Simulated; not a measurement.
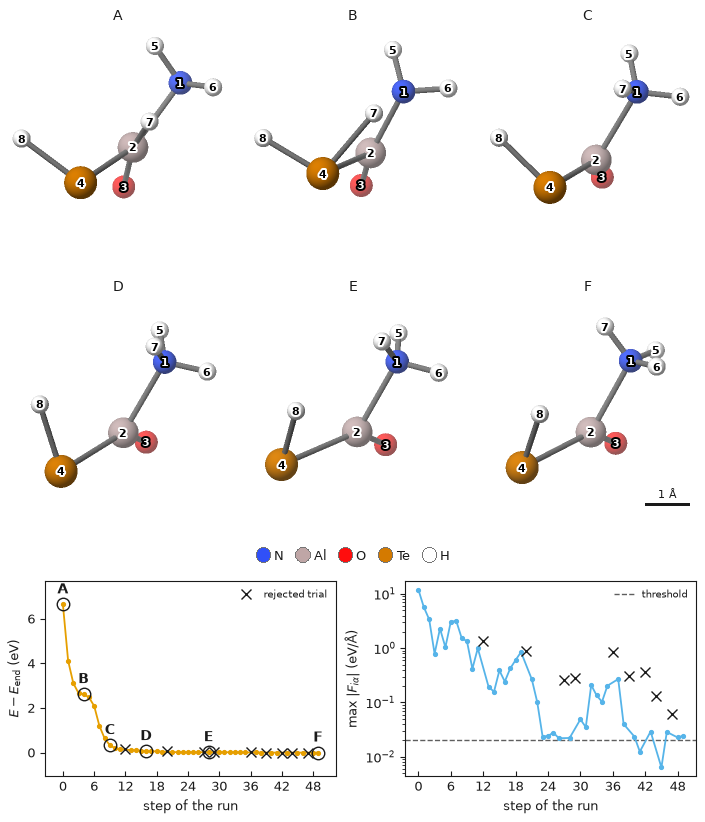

Frames of a relaxation of AlNH4TeO, marked on the history of the run. Style: ball-and-stick. Shown from a free direction.

The run was meant to prepare an end point of a later path (hydrogen shift) calculation, from a guessed geometry; whether the relaxed structure still is that end point isn't judged here.

The calculation used RHF/def2-mTZVP.

Input
```yaml
crystal:
  periodic: [false, false, false]
  atoms:
    - { symbol: "N", position_ang: [-0.3034, 1.6138, -0.2096] }
    - { symbol: Al, position_ang: [0.3395, -0.1009, 0.0603] }
    - { symbol: O, position_ang: [2.1038, -0.4189, -0.164] }
    - { symbol: Te, position_ang: [-1.1851, -2.0255, 0.7475] }
    - { symbol: H, position_ang: [-1.0876, 1.5688, -0.9737] }
    - { symbol: H, position_ang: [-0.8322, 1.9542, 0.6616] }
    - { symbol: H, position_ang: [-1.09928, 0.20663, 0.51519] }
    - { symbol: H, position_ang: [-1.4936, -2.3931, -0.9285] }
basis:
  gaussian: { orbitals: def2-mTZVP }
hamiltonian:
  xc: hf
relax:
  f_tol: 0.02
  max_steps: 50
output:
  orbitals: {}
```

Run as
```bash
dft run input.yaml --threads 2 --pin off --max-ram 3072MiB --backend cpu --events-out ev --progress --plain --runs-dir out
```

Question: Describe the path.

Answer: The relaxation stopped without meeting its thresholds, so the last structure isn't shown to be converged. It used up its limit of 50 steps. Over 40 accepted moves (49 points after the start) the energy falls by 6.642 eV. Largest force component: 12 eV/Å at the start, 0.024 eV/Å at the end. The line search rejected the trial steps at points 12, 20, 27, 29, 36, 39, 42, 44 and more of the run, counted from 0. The forces were under the threshold at step 41 (counted from 0), but the run went on from there. The largest move after the best rigid fit is that of H7, 1.69 Å. By element the largest moves are H 1.69 Å, Te 0.86 Å, N 0.70 Å, O 0.62 Å, Al 0.46 Å. Near-neighbour distances that change, for instance: Te4–H7 2.246 → 3.889 Å, Al2–H7 1.540 → 2.625 Å, N1–H7 1.772 → 1.006 Å, Al2–O3 1.807 → 1.584 Å. New bonds form, among them: N1–H7 (1.77 → 1.01 Å). Bonds break, among them: Al2–H7 (1.54 → 2.62 Å). Among the angles between lasting bonds that change: O3–Al2–Te4 119.0° → 146.1°, N1–Al2–Te4 122.1° → 107.0°, N1–Al2–O3 119.0° → 107.0°. Among other motions, groups turn about Al2–Te4 by about 90°. The run took 84 s on 2 threads of Intel(R) Xeon(R) 6975P-C (Granite Rapids) (shared host), peak memory 0.29 GiB. From step 0 to 4: N1 moves most (0.63 Å), energy −4.021 eV. From step 4 to 9: H7 moves most (0.70 Å), energy −2.286 eV. From step 9 to 16: Te4 moves most (0.58 Å), energy −0.270 eV. From step 16 to 28: H8 moves most (0.61 Å), energy −0.047 eV. From step 28 to 49: H6 moves most (0.69 Å), energy −0.018 eV.

Limits of the set-up: Hartree-Fock leaves out electron correlation.
